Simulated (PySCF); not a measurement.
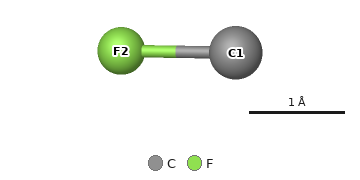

*The structure as given in the input (ball-and-stick view, seen at a tilt; atoms are numbered from 1 in the order of the input).*

Bond lengths as drawn: C–F 1.27 Å.

# Geometry relaxation, with input and output: CF

CF, multiplicity 2, computed with PBE/6-31G*, UKS (PySCF 2.14.0).

The geometry comes from this level: PBE0-D4/def2-TZVP symmetrised. Figures and captions count atoms from 1; the log counts them from 0 in places.

What the program printed:
```
#|     Arguments passed to driver run_optimizer():      |#
customengine              <pyscf.geomopt.geometric_solver.PySCFEngine object>
maxiter                   80
----------------------------------------------------------
Custom engine selected.
Bonds will be generated from interatomic distances less than 1.20 times sum of covalent radii
6 internal coordinates being used (instead of 6 Cartesians)
Internal coordinate system (atoms numbered from 1):
Distance 1-2
Translation-X 1-2
Translation-Y 1-2
Translation-Z 1-2
Rotation-A 1-2
Rotation-B 1-2
Rotation-C 1-2
<class 'geometric.internal.Distance'> : 1
<class 'geometric.internal.TranslationX'> : 1
<class 'geometric.internal.TranslationY'> : 1
<class 'geometric.internal.TranslationZ'> : 1
<class 'geometric.internal.RotationA'> : 1
<class 'geometric.internal.RotationB'> : 1
<class 'geometric.internal.RotationC'> : 1
> ===== Optimization Info: ====
> Job type: Energy minimization
> Maximum number of optimization cycles: 80
> Initial / maximum trust radius (Angstrom): 0.100 / 0.300
> Convergence Criteria:
> Will converge when all 5 criteria are reached:
>  |Delta-E| < 1.00e-06
>  RMS-Grad  < 3.00e-04
>  Max-Grad  < 4.50e-04
>  RMS-Disp  < 1.20e-03
>  Max-Disp  < 1.80e-03
> === End Optimization Info ===

Geometry optimization cycle 1
Cartesian coordinates (Angstrom)
 Atom        New coordinates             dX        dY        dZ
   C   0.000000   0.000000  -0.634120    0.000000  0.000000  0.000000
   F   0.000000   0.000000   0.634120    0.000000  0.000000  0.000000

WARN: Mole.unit (angstrom) is changed to Bohr

WARN: HOMO -0.112685331016477 >= LUMO -0.112685331016476

converged SCF energy = -137.628408971089  <S^2> = 0.7521047  2S+1 = 2.0021036
--------------- UKS_Scanner gradients ---------------
         x                y                z
0 C     0.0000000000     0.0000000000     0.0274309802
1 F    -0.0000000000     0.0000000000    -0.0274326737
----------------------------------------------
cycle 1: E = -137.628408971  dE = -137.628  norm(grad) = 0.0387945
Step    0 : Gradient = 2.743e-02/2.743e-02 (rms/max) Energy = -137.6284089711
Hessian Eigenvalues: 5.00000e-02 5.00000e-02 5.00000e-02 ... 5.00000e-02 5.00000e-02 7.68456e-01

Geometry optimization cycle 2
Cartesian coordinates (Angstrom)
 Atom        New coordinates             dX        dY        dZ
   C  -0.000000  -0.000000  -0.643547   -0.000000 -0.000000 -0.009427
   F   0.000000  -0.000000   0.643583    0.000000 -0.000000  0.009463
converged SCF energy = -137.629051442079  <S^2> = 0.75216233  2S+1 = 2.0021612
--------------- UKS_Scanner gradients ---------------
         x                y                z
0 C     0.0000000000    -0.0000000000     0.0089576805
1 F    -0.0000000000     0.0000000000    -0.0089585016
----------------------------------------------
cycle 2: E = -137.629051442  dE = -0.000642471  norm(grad) = 0.0126687
Step    1 : Displace = 9.445e-03/9.445e-03 (rms/max) Trust = 1.000e-01 (=) Grad = 8.958e-03/8.959e-03 (rms/max) E (change) = -137.6290514421 (-6.425e-04) Quality = 1.312
Hessian Eigenvalues: 5.00000e-02 5.00000e-02 5.00000e-02 ... 5.00000e-02 5.00000e-02 5.17510e-01

Geometry optimization cycle 3
Cartesian coordinates (Angstrom)
 Atom        New coordinates             dX        dY        dZ
   C  -0.000000   0.000000  -0.648114   -0.000000  0.000000 -0.004567
   F   0.000000  -0.000000   0.648176    0.000000 -0.000000  0.004593
converged SCF energy = -137.629135330623  <S^2> = 0.75219012  2S+1 = 2.0021889
--------------- UKS_Scanner gradients ---------------
         x                y                z
0 C     0.0000000000    -0.0000000000     0.0008183959
1 F    -0.0000000000     0.0000000000    -0.0008181561
----------------------------------------------
cycle 3: E = -137.629135331  dE = -8.38885e-05  norm(grad) = 0.00115722
Step    2 : Displace = 4.580e-03/4.580e-03 (rms/max) Trust = 1.414e-01 (+) Grad = 8.183e-04/8.184e-04 (rms/max) E (change) = -137.6291353306 (-8.389e-05) Quality = 1.082
Hessian Eigenvalues: 5.00000e-02 5.00000e-02 5.00000e-02 ... 5.00000e-02 5.00000e-02 4.70238e-01

Geometry optimization cycle 4
Cartesian coordinates (Angstrom)
 Atom        New coordinates             dX        dY        dZ
   C  -0.000000   0.000000  -0.648577   -0.000000  0.000000 -0.000463
   F   0.000000  -0.000000   0.648634    0.000000 -0.000000  0.000458
converged SCF energy = -137.62913606634  <S^2> = 0.75219291  2S+1 = 2.0021917
--------------- UKS_Scanner gradients ---------------
         x                y                z
0 C     0.0000000000    -0.0000000000     0.0000276912
1 F    -0.0000000000     0.0000000000    -0.0000273652
----------------------------------------------
cycle 4: E = -137.629136066  dE = -7.35718e-07  norm(grad) = 3.89314e-05
```

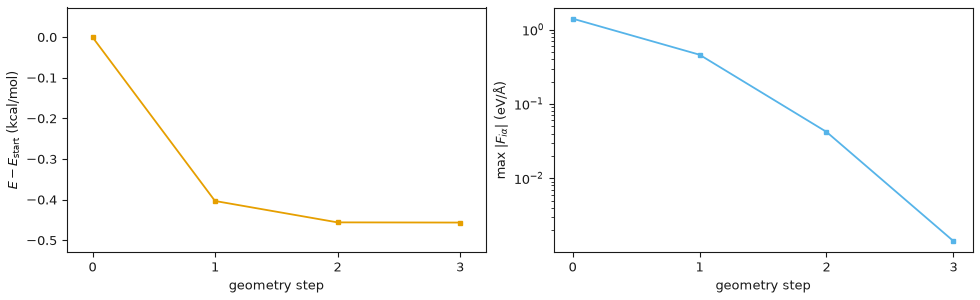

*Progress of the relaxation, step by step (steps are counted from 0).*

After 3 geometry steps the energy has fallen by 0.46 kcal/mol. The largest force component goes from 1.4 to 0.0014 eV/Å. The largest moves after the best rigid fit, 0.014 Å, are those of C1 and F2. Largest moves by element: C 0.014 Å, F 0.014 Å. Among the contacts that change: C1–F2 1.268 → 1.297 Å. (Atoms are counted from 1 in the order of the input.)

```
Step    3 : Displace = 4.604e-04/4.604e-04 (rms/max) Trust = 2.000e-01 (+) Grad = 2.753e-05/2.769e-05 (rms/max) E (change) = -137.6291360663 (-7.357e-07) Quality = 1.033
Hessian Eigenvalues: 5.00000e-02 5.00000e-02 5.00000e-02 ... 5.00000e-02 5.00000e-02 4.70238e-01
Converged! =D

converged: True
C          -0.00000000        0.00000000       -0.64857710
F           0.00000000       -0.00000000        0.64863401

WARN: HOMO -0.115749447059767 >= LUMO -0.115749447059766

converged SCF energy = -137.629136068921  <S^2> = 0.75219291  2S+1 = 2.0021917
Final energy -137.62913606892056
frequencies (1/cm) [1275.2]
temperature 298.1500 [K]
pressure 101325.00 [Pa]
Rotational constants [GHz] inf 40.81248 40.81248
Symmetry number 1
Zero-point energy (ZPE) 0.00291 [Eh]   7627.294 [J/mol]
                           tot       elec      trans        rot        vib
Entropy [J/mol/K]       207.564      5.763    151.577     50.097      0.127
Cv [J/mol/K]             21.458      0.000     12.472      8.314      0.672
Cp [J/mol/K]             29.773      0.000     20.786      8.314      0.672
Internal energy [J/mol]                      3718.434   2478.956   7659.791
Internal energy [Eh]   -137.62386  -137.62914
Enthalpy [J/mol]                             6197.391   2478.956   7659.791
Enthalpy [Eh]          -137.62291
Gibbs free energy [J/mol]                  -38995.360 -12457.549   7622.019
Gibbs free energy [Eh] -137.64648
```

Trajectory as extended XYZ (Å, eV, eV/Å), 4 frames, from step=0 to step=3:
```
2
Properties=species:S:1:pos:R:3:forces:R:3 step=0 energy=-3745.05979
C     0.0000    0.0000   -0.6341    0.0000   0.0000  -1.4106
F     0.0000    0.0000    0.6341    0.0000   0.0000   1.4106
2
Properties=species:S:1:pos:R:3:forces:R:3 step=1 energy=-3745.07728
C     0.0000    0.0000   -0.6435    0.0000   0.0000  -0.4606
F     0.0000    0.0000    0.6436    0.0000   0.0000   0.4607
2
Properties=species:S:1:pos:R:3:forces:R:3 step=2 energy=-3745.07956
C     0.0000    0.0000   -0.6481    0.0000   0.0000  -0.0421
F     0.0000    0.0000    0.6482    0.0000   0.0000   0.0421
2
Properties=species:S:1:pos:R:3:forces:R:3 step=3 energy=-3745.07958
C     0.0000    0.0000   -0.6486    0.0000   0.0000  -0.0014
F     0.0000    0.0000    0.6486    0.0000   0.0000   0.0014
```

The run was set up as follows.

Input (job.py):
```python
# CF
import numpy
from pyscf import gto, dft, symm
from pyscf.hessian import thermo
from pyscf.geomopt.geometric_solver import kernel as optimise

molecule = gto.M(
    atom='geometry.xyz',
    basis='6-31g*',
    charge=0,
    spin=1,
    max_memory=1860,
    verbose=3,
)

ks = dft.UKS(molecule)
ks.xc = 'pbe'
ks.grids.level = 4
ks.conv_tol = 1e-10
converged, mol_eq = optimise(ks, maxsteps=80)
print('converged:', converged)
print(mol_eq.tostring())

ks.reset(mol_eq)
molecule = mol_eq
ks.kernel()
energy = ks.e_tot
print('Final energy', energy)
hess = ks.Hessian().kernel()
modes = thermo.harmonic_analysis(molecule, hess)
print('frequencies (1/cm)', numpy.round(modes['freq_wavenumber'], 1))
symm.geom.TOLERANCE = 1e-3  # for the symmetry number
th = thermo.thermo(ks, modes['freq_au'], 298.15, 101325)
thermo.dump_thermo(molecule, th)
```

File geometry.xyz:
```
2

C      0.000000     0.000000    -0.634120
F      0.000000     0.000000     0.634120
```

Run as:
```bash
OMP_NUM_THREADS=1 python job.py
```

Results in brief:

| quantity | value |
| --- | --- |
| outcome | converged |
| total energy | −137.629136 hartree |
| basis functions | 28 |
| ⟨S²⟩ | 0.752 |
| zero-point energy | 0.002905 hartree |
| dipole moment | 0.85 D |
| wavenumbers, lowest and highest | 1275 cm⁻¹ |
| hardware | 1 thread of Arm Neoverse V1, 24 GiB of memory available, shared host |
| wall time | 15 s |
| peak memory | 0.53 GiB |
